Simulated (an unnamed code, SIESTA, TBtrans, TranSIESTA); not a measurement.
# Green-function transport: 2 layers of CaO(001) between Li(100) leads (relaxed at zero bias, lead layers held), part 2 of 5

A study of how the conductance of 2 layers of CaO(001) between Li(100) leads (relaxed at zero bias, lead layers held) changes with the level of theory. The current runs along the third cell vector; the first and last atoms are layers of the leads.

SIESTA 5.4.2, the unnamed code, TranSIESTA 5.4.2 and TBtrans 5.4.2; PBE, numerical atomic orbitals (DZP), PseudoDojo norm-conserving files converted to PSML; other levels are named step by step (the session's first sound run).

So far, transmission at the Fermi level: step 3 (the same cell by plane waves) 0.0755.

## 4. One principal layer of the lead

This step: PBE, numerical atomic orbitals (DZP), PseudoDojo norm-conserving files converted to PSML; periodic bulk run (SIESTA 5.4.2).

System of this step: principal layer of the lead. The cell holds 4 atoms: 4 Li. Its edges and angles: a = 3.440 Å, b = 3.440 Å, c = 6.880 Å, α = 90.0°, β = 90.0°, γ = 90.0°. The structure's axis is c.

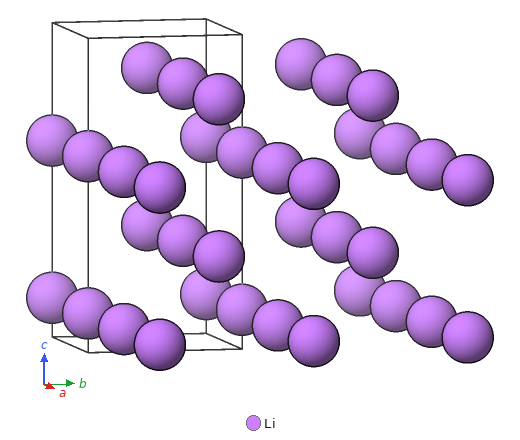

The cell of this step (lithium purple). 3×2×1 cells are drawn. Some periodic images of atoms are drawn too.

The half-infinite leads enter through self-energies, which come from the Hamiltonian of one bulk principal layer. This run also gives the lead's Fermi level, to which the junction is matched.

The input, ELEC.fdf:

```
SystemLabel ELEC
NumberOfAtoms 4
NumberOfSpecies 3
%block ChemicalSpeciesLabel
  1 3 Li
  2 8 O
  3 20 Ca
%endblock ChemicalSpeciesLabel
LatticeConstant 1.0 Ang
%block LatticeVectors
  3.440000 0.000000 0.000000
  0.000000 3.440000 0.000000
  0.000000 0.000000 6.880000
%endblock LatticeVectors
AtomicCoordinatesFormat Ang
%block AtomicCoordinatesAndAtomicSpecies
  0.000000 0.000000 0.860000 1
  1.720000 1.720000 2.580000 1
  0.000000 0.000000 4.300000 1
  1.720000 1.720000 6.020000 1
%endblock AtomicCoordinatesAndAtomicSpecies
XC.Functional GGA
XC.Authors PBE
PAO.BasisSize DZP
PAO.EnergyShift 0.01 Ry
PAO.SplitNorm 0.15
Mesh.Cutoff 300 Ry
ElectronicTemperature 300 K
Spin non-polarized
MaxSCFIterations 200
SCF.MustConverge true
SCF.DM.Tolerance 0.0001
SCF.H.Tolerance 0.001 eV
SCF.Mixer.Method Pulay
SCF.Mixer.Weight 0.05
SCF.Mixer.History 10
WriteMullikenPop 1
PAO.Polarization.NonPerturbative true
%block kgrid.MonkhorstPack
  8 0 0 0.0
  0 8 0 0.0
  0 0 14 0.0
%endblock kgrid.MonkhorstPack
Diag.ParallelOverK true
TS.HS.Save true
TS.DE.Save true
```

On the command line:

```console
> OMP_NUM_THREADS=1 mpirun -n 4 siesta ELEC.fdf > dzp.lead.out
```

Log:

```text
[set-up: chosen lines alone; mixer, timer, moment and ruler lines and repeats of a warning are left out throughout]
                           *  WELCOME TO SIESTA  *
reinit: Reading from file ELEC.fdf
reinit: System Label: ELEC
Semicore shell(s) with  2 electrons included in the valence for Li
Semicore shell(s) with  8 electrons included in the valence for Ca
%block PAO.Basis                 # Define Basis set
# WARNING: This information might be incomplete!
Li                    3                    # Species label, number of l-shells
 n=1   0   1                         # n, l, Nzeta
   2.447
   1.000
 n=2   0   2                         # n, l, Nzeta
   8.986      6.783
   1.000      1.000
 n=2   1   1                         # n, l, Nzeta
   8.986
   1.000
O                     3                    # Species label, number of l-shells
 n=2   0   2                         # n, l, Nzeta
   3.532      2.299
   1.000      1.000
 n=2   1   2                         # n, l, Nzeta
   4.300      2.782
   1.000      1.000
 n=3   2   1                         # n, l, Nzeta
   4.300
   1.000
Ca                    4                    # Species label, number of l-shells
 n=3   0   1                         # n, l, Nzeta
   3.189
   1.000
 n=4   0   2                         # n, l, Nzeta
   8.412      6.393
   1.000      1.000
 n=3   1   1                         # n, l, Nzeta
   3.626
   1.000
 n=4   1   1                         # n, l, Nzeta
   8.412
   1.000
%endblock PAO.Basis
siesta: System type = bulk
initatomlists: Number of atoms, orbitals, and projectors:      4    24    32
redata: Spin configuration                          = none
redata: Mesh Cutoff                                 =   300.0000 Ry
redata: Max. number of SCF Iter                     =      200
Total number of electrons:    12.000000
siesta: k-grid: Number of k-points = 488
Attempting to read DM from file... Failed...
InitMesh: MESH = 36 x 36 x 72 = 93312
InitMesh: Mesh cutoff (required, used) =   300.000   302.684 Ry
[...]
iscf     Eharris(eV)        E_KS(eV)     FreeEng(eV)     dDmax    Ef(eV) dHmax(eV)
   scf:    1     -775.503993     -783.424297     -783.428122  0.734525 -6.026733  0.392562
   scf:    2     -783.424451     -783.424374     -783.428200  0.000375 -6.027466  0.371778
   scf:    3     -783.425646     -783.425030     -783.428878  0.006798 -6.040591  0.000375
   scf:    4     -783.425029     -783.425029     -783.428878  0.000157 -6.040906  0.001675
   scf:    5     -783.425030     -783.425030     -783.428878  0.000037 -6.040877  0.000241
SCF Convergence by DM+H criterion
max |DM_out - DM_in|         :     0.0000366292
max |H_out - H_in|      (eV) :     0.0002409510
SCF cycle converged after 5 iterations
[...]
siesta: E_KS(eV) =             -783.4250
[...]
Max    0.000000    constrained
[...]
siesta: Final energy (eV):
siesta:  Band Struct. =    -450.818310
siesta:       Kinetic =     568.388601
siesta:       Hartree =     195.345214
siesta:         Edftu =       0.000000
siesta:       Eso     =       0.000000
siesta:    Ext. field =       0.000000
siesta:         Exch. =    -171.618235
siesta:         Corr. =     -10.050564
siesta:     Bulk bias =       0.000000
siesta:   Exch.-corr. =    -181.668799
siesta:  Ion-electron =   -1176.336244
siesta:       Ion-ion =    -189.153801
siesta:       Ekinion =       0.000000
siesta: D3 dispersion =       0.000000
siesta:         Total =    -783.425030
siesta:         Fermi =      -6.040877
[...]
WARNING: BASIS_ENTHALPY and BASIS_HARRIS_ENTHALPY files are deprecated. They will be removed in future releases.
[...]
Mulliken Atomic Populations:
Atom #   charge [q] valence [e]  Species
     1     0.000000    3.000000  Li
     2    -0.000000    3.000000  Li
     3     0.000000    3.000000  Li
     4    -0.000000    3.000000  Li
--------------------
 Total    -0.000000
[...]
Job completed
Job completed
```

Hardware: 4 MPI ranks of Arm Neoverse V2, shared host.

Numbers from this step:

```
free energy                                    : -783.4289 eV
Fermi energy                                   : -6.041 eV
orbitals                                       : 24
largest coupling past the next principal layer : 0.002195 eV
```

SIESTA lists orbital radii in bohr. The longest on the lead's atoms, 8.99 bohr, is 4.76 Å, so two such orbitals overlap up to 9.51 Å; the nearest atoms of layers two apart are 8.94 Å apart. The projectors of the pseudopotentials let the Hamiltonian reach a little farther than the overlap.

The open system couples each principal layer to its neighbours alone. The stored Hamiltonian's elements past the next layer are 0.0022 eV at most, small enough to leave out.

## 5. Self-consistent junction, 0 V, case PBE, DZP

This step: PBE, numerical atomic orbitals (DZP), PseudoDojo norm-conserving files converted to PSML; open system by non-equilibrium Green functions (TranSIESTA 5.4.2).

System of this step: 2 layers of CaO(001) between Li(100) leads as built, then relaxed. The cell holds 16 atoms: 12 Li, 2 O and 2 Ca. Its edges and angles: a = 3.440 Å, b = 3.440 Å, c = 25.340 Å, α = 90.0°, β = 90.0°, γ = 90.0°. Regions: left electrode layer, 4 atoms (4 Li); scattering region, 8 atoms (4 Li, 2 O and 2 Ca); right electrode layer, 4 atoms (4 Li). The structure's axis is c.

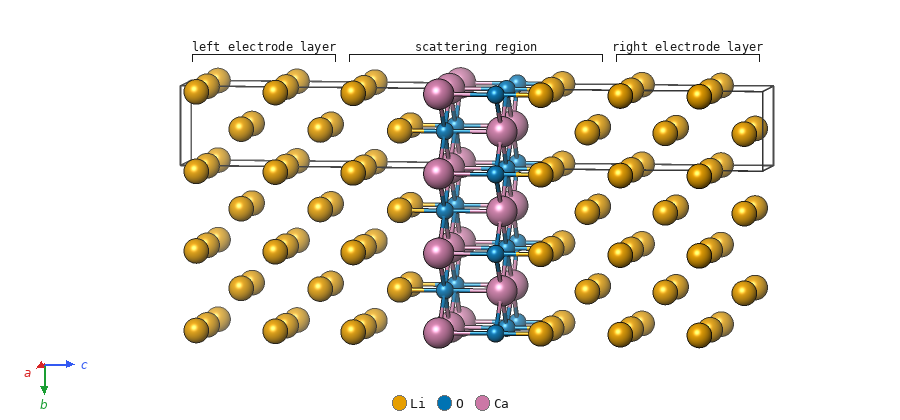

The cell of this step (lithium orange, oxygen blue, calcium pink). 2×3×1 cells are drawn. Some periodic images of atoms are drawn too.

Now the junction itself. A periodic cycle gives a start, then the density is found from Green functions with open boundaries, summed on a complex contour that starts below the deepest valence shell.

The input, DEV.fdf:

```
SystemLabel DEV
NumberOfAtoms 16
NumberOfSpecies 3
%block ChemicalSpeciesLabel
  1 3 Li
  2 8 O
  3 20 Ca
%endblock ChemicalSpeciesLabel
LatticeConstant 1.0 Ang
%block LatticeVectors
  3.440000 0.000000 0.000000
  0.000000 3.440000 0.000000
  0.000000 0.000000 25.340000
%endblock LatticeVectors
AtomicCoordinatesFormat Ang
%block AtomicCoordinatesAndAtomicSpecies
  0.000000 0.000000 0.860000 1
  1.720000 1.720000 2.580000 1
  0.000000 0.000000 4.300000 1
  1.720000 1.720000 6.020000 1
  -0.000000 0.000000 7.689416 1
  1.720000 1.720000 9.483070 1
  1.720000 1.720000 11.445445 2
  0.000000 0.000000 11.416645 3
  -0.000000 0.000000 13.894557 2
  1.720000 1.720000 13.923353 3
  -0.000000 0.000000 15.856931 1
  1.720000 1.720000 17.650584 1
  0.000000 0.000000 19.320000 1
  1.720000 1.720000 21.040000 1
  0.000000 0.000000 22.760000 1
  1.720000 1.720000 24.480000 1
%endblock AtomicCoordinatesAndAtomicSpecies
XC.Functional GGA
XC.Authors PBE
PAO.BasisSize DZP
PAO.EnergyShift 0.01 Ry
PAO.SplitNorm 0.15
Mesh.Cutoff 300 Ry
ElectronicTemperature 300 K
Spin non-polarized
MaxSCFIterations 200
SCF.MustConverge true
SCF.DM.Tolerance 0.002
SCF.H.Tolerance 0.03 eV
TS.SCF.DM.Tolerance 0.0001
TS.SCF.H.Tolerance 2.205e-04 Ry
SCF.Mixer.Method Pulay
SCF.Mixer.Weight 0.05
SCF.Mixer.History 10
WriteMullikenPop 1
PAO.Polarization.NonPerturbative true
%block kgrid.MonkhorstPack
  8 0 0 0.0
  0 8 0 0.0
  0 0 2 0.0
%endblock kgrid.MonkhorstPack
%block TS.Elecs
  Left
  Right
%endblock TS.Elecs
%block TS.Elec.Left
  HS ELEC.TSHS
  DM-init bulk
  chemical-potential Left
  semi-inf-direction -A3
  electrode-position 1
  bulk true
  Eta 0.0001 eV
  Out-of-core true
  tbt.Out-of-core false
%endblock TS.Elec.Left
%block TS.Elec.Right
  HS ELEC.TSHS
  DM-init bulk
  chemical-potential Right
  semi-inf-direction +A3
  electrode-position end -1
  bulk true
  Eta 0.0001 eV
  Out-of-core true
  tbt.Out-of-core false
%endblock TS.Elec.Right
%block TS.ChemPots
  Left
  Right
%endblock TS.ChemPots
%block TS.ChemPot.Left
  mu V/2
  contour.eq
    begin
      C-Left
      T-Left
    end
%endblock TS.ChemPot.Left
%block TS.Contour.C-Left
  part circle
  from -70.0 eV + V/2 to -10 kT + V/2
  points 40
  method g-legendre
%endblock TS.Contour.C-Left
%block TS.Contour.T-Left
  part tail
  from prev to inf
  points 10
  method g-fermi
%endblock TS.Contour.T-Left
%block TS.ChemPot.Right
  mu -V/2
  contour.eq
    begin
      C-Right
      T-Right
    end
%endblock TS.ChemPot.Right
%block TS.Contour.C-Right
  part circle
  from -70.0 eV - V/2 to -10 kT - V/2
  points 40
  method g-legendre
%endblock TS.Contour.C-Right
%block TS.Contour.T-Right
  part tail
  from prev to inf
  points 10
  method g-fermi
%endblock TS.Contour.T-Right
TS.Elecs.Neglect.Principal true
TS.Contours.Eq.Pole 2.5 eV
%block TS.Contours.nEq
  neq
%endblock TS.Contours.nEq
%block TS.Contour.nEq.neq
  part line
  from -|V|/2 - 5 kT to |V|/2 + 5 kT
  delta 0.02 eV
  method mid-rule
%endblock TS.Contour.nEq.neq
Diag.ParallelOverK true
SaveElectrostaticPotential true
DM.UseSaveDM true
SolutionMethod transiesta
TS.Voltage 0 eV
TS.SCF.dQ.Converge false
TS.Contours.nEq.Eta 0.005 eV
```

On the command line:

```console
> OMP_NUM_THREADS=1 mpirun -n 4 siesta DEV.fdf > dzp.scf0.out
```

Log:

```text
[set-up: chosen lines alone; mixer, timer, moment and ruler lines and repeats of a warning are left out throughout]
                           *  WELCOME TO SIESTA  *
reinit: Reading from file DEV.fdf
reinit: System Label: DEV
Semicore shell(s) with  2 electrons included in the valence for Li
Semicore shell(s) with  8 electrons included in the valence for Ca
# WARNING: This information might be incomplete!
siesta: System type = bulk
initatomlists: Number of atoms, orbitals, and projectors:     16   116   158
redata: Spin configuration                          = none
redata: Mesh Cutoff                                 =   300.0000 Ry
redata: Max. number of SCF Iter                     =      200
Total number of electrons:    68.000000
siesta: k-grid: Number of k-points = 77
Electrode: Left has very few k-points in the semi-infinite direction, at least 20 is recommended.
ts: Voltage                                         =    0.0000 Volts
ts: Electronic temperature                          =  300.000000 K
ts: Solution method                                 =    BTD
ts:           >> Electrodes <<
ts: >> Left
ts:   Semi-infinite direction for electrode         = negative wrt. E3
ts:   Chemical shift                                =    0.000000 eV
ts:   Electronic temperature                        =  300.000000 K
ts:   Bulk H, S in electrode region                 =    T
ts: >> Right
ts:   Semi-infinite direction for electrode         = positive wrt. E3
ts:   Chemical shift                                =    0.000000 eV
ts:   Electronic temperature                        =  300.000000 K
ts:   Bulk H, S in electrode region                 =    T
ts:            >> Residual contour <<
ts:    Number of poles                              =   16
ts:          >> Equilibrium contour <<
 Left principal cell is extending out with 64 elements:
    Atom 4 connects with atom 1
    Orbital 23 connects with orbital 5
    Hamiltonian value: |H(23,2357)|@R=2 =  0.223E-02 eV
    Overlap          :  S(23,2357)|@R=2 = -0.655E-05
 Right principal cell is extending out with 64 elements:
    Atom 1 connects with atom 4
    Orbital 5 connects with orbital 23
    Hamiltonian value: |H(5,3551)|@R=-2 =  0.223E-02 eV
    Overlap          :  S(5,3551)|@R=-2 = -0.655E-05
Attempting to read DM, EDM from TSDE file... Failed...
Attempting to read DM from file... Failed...
transiesta: Initialization run using siesta
InitMesh: MESH = 36 x 36 x 270 = 349920
InitMesh: Mesh cutoff (required, used) =   300.000   302.684 Ry
[...]
iscf     Eharris(eV)        E_KS(eV)     FreeEng(eV)     dDmax    Ef(eV) dHmax(eV)
   scf:    1    -5303.016131    -5352.441669    -5352.446611  1.528631 -5.953192 18.616675
   scf:    2    -5349.161240    -5353.574093    -5353.584468  0.068561 -6.240294 22.907684
   scf:    3    -5356.381988    -5355.604965    -5355.611682  0.014462 -6.067483  8.963897
   scf:    4    -5360.502933    -5358.549705    -5358.555705  0.165085 -5.998078  4.285218
   scf:    5    -5359.342281    -5359.091969    -5359.098473  0.083871 -6.059592  3.167206
   scf:    6    -5358.890232    -5359.070101    -5359.077633  0.061640 -6.081940  2.256912
   scf:    7    -5359.155054    -5359.116027    -5359.123410  0.008277 -6.083911  1.687141
   scf:    8    -5359.201662    -5359.171314    -5359.178305  0.019113 -6.085734  0.597672
   scf:    9    -5359.070567    -5359.136203    -5359.143157  0.026131 -6.090416  1.228649
   scf:   10    -5359.067405    -5359.103932    -5359.110835  0.005564 -6.096561  1.901873
   scf:   11    -5359.195684    -5359.185398    -5359.192025  0.037261 -6.086838  0.310295
   scf:   12    -5359.183747    -5359.184624    -5359.191206  0.000666 -6.085061  0.420745
   scf:   13    -5359.183924    -5359.185818    -5359.192582  0.005807 -6.094818  0.269208
   scf:   14    -5359.186174    -5359.186523    -5359.193334  0.002387 -6.092504  0.093228
   scf:   15    -5359.186628    -5359.186598    -5359.193392  0.000471 -6.092432  0.007456
SCF Convergence by DM+H criterion
max |DM_out - DM_in|         :     0.0004705646
max |H_out - H_in|      (eV) :     0.0074564993
SCF cycle converged after 15 iterations
[...]
*  WELCOME TO TRANSIESTA  *
[...]
transiesta: Initializing bulk DM in electrodes.
[...]
transiesta: Charge distribution, target =     68.00000
Total charge                  [Q]  :     68.04191
Device                        [D]  :     43.46514
Left                          [E1] :    11.30673
Left                 / device [C1] :     0.63502
Right                         [E2] :    11.30673
Right                / device [C2] :     0.63502
Other                         [O]  :      0.69327
Excess charge                [dQ]  :  4.19082E-02
ts-q:         D        E1        C1        E2        C2         dQ
ts-q:    43.926    11.307     0.670    11.307     0.670  0.574E+00
[...]
iscf     Eharris(eV)        E_KS(eV)     FreeEng(eV)     dDmax    Ef(eV) dHmax(eV)
ts-scf:    1    -5488.466350    -5485.236504    -5485.236504  0.085824 -6.092432  4.542052
ts-q:   105.144    11.307   -64.132    11.307   -63.357 -0.670E+02
ts-scf:    2    52722.407526     5392.751140     5392.751140 25.723848 -6.092432723.923943
ts-q:    43.782    11.307     0.630    11.307     0.628  0.347E+00
ts-scf:    3    -6127.443951    -5482.219516    -5482.219516 25.743905 -6.092432  4.110641
ts-q:    43.855    11.307     0.642    11.307     0.646  0.449E+00
ts-scf:    4    -5484.439954    -5483.469079    -5483.469079  0.025392 -6.092432  4.682366
[... further lines left out ...]
ts-q:    43.456    11.307     0.613    11.307     0.612 -0.121E-01
ts-scf:   20    -5478.626364    -5479.558697    -5479.558697  0.018662 -6.092432  0.186745
ts-q:    43.463    11.307     0.613    11.307     0.615 -0.199E-02
ts-scf:   21    -5479.798805    -5479.677654    -5479.677654  0.002974 -6.092432  0.111265
ts-q:    43.441    11.307     0.610    11.307     0.610 -0.323E-01
ts-scf:   22    -5479.066859    -5479.380013    -5479.380013  0.006830 -6.092432  0.343267
ts-q:    43.468    11.307     0.615    11.307     0.615  0.560E-02
ts-scf:   23    -5480.139981    -5479.756634    -5479.756634  0.007757 -6.092432  0.067773
ts-q:    43.466    11.307     0.615    11.307     0.615  0.267E-02
ts-scf:   24    -5479.689286    -5479.723374    -5479.723374  0.000837 -6.092432  0.028670
ts-q:    43.470    11.307     0.615    11.307     0.615  0.705E-02
ts-scf:   25    -5479.796456    -5479.759404    -5479.759404  0.001169 -6.092432  0.061811
ts-q:    43.465    11.307     0.614    11.307     0.614  0.866E-03
ts-scf:   26    -5479.641158    -5479.701170    -5479.701170  0.001268 -6.092432  0.006142
ts-q:    43.464    11.307     0.614    11.307     0.614 -0.791E-03
ts-scf:   27    -5479.665216    -5479.683431    -5479.683431  0.000311 -6.092432  0.020122
ts-q:    43.466    11.307     0.614    11.307     0.614  0.125E-02
ts-scf:   28    -5479.721492    -5479.702186    -5479.702186  0.000418 -6.092432  0.001501
ts-q:    43.465    11.307     0.614    11.307     0.614  0.586E-03
ts-scf:   29    -5479.690517    -5479.696445    -5479.696445  0.000150 -6.092432  0.007198
ts-q:    43.466    11.307     0.614    11.307     0.614  0.116E-02
ts-scf:   30    -5479.707189    -5479.701739    -5479.701739  0.000127 -6.092432  0.000342
ts-q:    43.466    11.307     0.614    11.307     0.614  0.122E-02
ts-scf:   31    -5479.703911    -5479.702817    -5479.702817  0.000014 -6.092432  0.000602
SCF Convergence by DM+H criterion
max |DM_out - DM_in|         :     0.0000144350
max |H_out - H_in|      (eV) :     0.0006016922
     Q(TS) - Q(dev)          :     0.0012221561
SCF cycle converged after 31 iterations
[...]
siesta: E_KS(eV) =            -5358.7550
[...]
Max    0.138483    constrained
[...]
Max    0.138483    constrained
[...]
transiesta: Charge distribution, target =     68.00000
Total charge                  [Q]  :     68.00122
Device                        [D]  :     43.46555
Left                          [E1] :    11.30673
Left                 / device [C1] :     0.61447
Right                         [E2] :    11.30673
Right                / device [C2] :     0.61447
Other                         [O]  :      0.69327
Excess charge                [dQ]  :  1.22216E-03
[...]
siesta: Final energy (eV):
siesta:  Band Struct. =   -2124.743768
siesta:       Kinetic =    3027.868401
siesta:       Hartree =    7211.787073
siesta:         Edftu =       0.000000
siesta:       Eso     =       0.000000
siesta:    Ext. field =       0.000000
siesta:         Exch. =   -1104.338443
siesta:         Corr. =     -70.975776
siesta:     Bulk bias =       0.000000
siesta:   Exch.-corr. =   -1175.314220
siesta:  Ion-electron =  -18238.772387
siesta:       Ion-ion =    3815.676114
siesta:       Ekinion =       0.000000
siesta: D3 dispersion =       0.000000
siesta:         Total =   -5358.755019
ts:         E-dN  =       0.000000
ts:     Band Stru =   -1225.411061
ts:       Kinetic =    1892.413572
ts:      Ion-elec =  -17224.265355
ts:         Total =   -5479.702817
siesta:         Fermi =      -6.092432
siesta: Atomic forces (eV/Ang):
siesta:      1    0.000000   -0.000000   -0.023081
siesta:      2   -0.000000   -0.000000    0.014980
siesta:      3   -0.000000   -0.000000    0.024772
siesta:      4    0.000000    0.000000    0.086205
siesta:      5   -0.000000    0.000000   -0.138483
siesta:      6   -0.000000    0.000000   -0.001479
siesta:      7    0.000000   -0.000000   -0.023472
siesta:      8    0.000000    0.000000   -0.028159
siesta:      9    0.000000   -0.000000    0.023411
siesta:     10    0.000000    0.000000    0.028211
siesta:     11   -0.000000    0.000000    0.001459
siesta:     12   -0.000000    0.000000    0.138473
siesta:     13    0.000000    0.000000   -0.086201
siesta:     14   -0.000000   -0.000000   -0.024768
siesta:     15   -0.000000    0.000000   -0.014970
siesta:     16    0.000000   -0.000000    0.023098
siesta: ----------------------------------------
siesta:    Tot   -0.000000   -0.000000   -0.000002
[...]
WARNING: BASIS_ENTHALPY and BASIS_HARRIS_ENTHALPY files are deprecated. They will be removed in future releases.
[...]
Mulliken Atomic Populations:
Atom #   charge [q] valence [e]  Species
     1     0.000372    2.999628  Li
     2    -0.003200    3.003200  Li
     3    -0.002045    3.002045  Li
     4     0.044274    2.955726  Li
     5    -0.052243    3.052243  Li
     6    -0.026550    3.026550  Li
     7    -0.949682    6.949682  O
     8     0.988464    9.011536  Ca
     9    -0.949681    6.949681  O
    10     0.988463    9.011537  Ca
    11    -0.026549    3.026549  Li
    12    -0.052244    3.052244  Li
    13     0.044274    2.955726  Li
    14    -0.002046    3.002046  Li
    15    -0.003200    3.003200  Li
    16     0.000372    2.999628  Li
--------------------
 Total    -0.001222
[...]
Job completed
Job completed
```

Hardware: 4 MPI ranks.

Numbers from this step:

```
orbitals                         : 116
excess charge of the open region : 0.00122 e
```

(Part 2 of 5 ends here.)

[Logs are printed without paths, hosts, clocks, repeated set-up lines and the standing remarks that a program may print on its own settings, such as how far it seeks lower states.]

[Hosts, paths, dates, database ids (printed as entryN), source tags and the programs' standing remarks are cut or masked in the printed files.]

[The hand estimate by Mott's formula is printed only where it lies within 25 % of the full integral.]
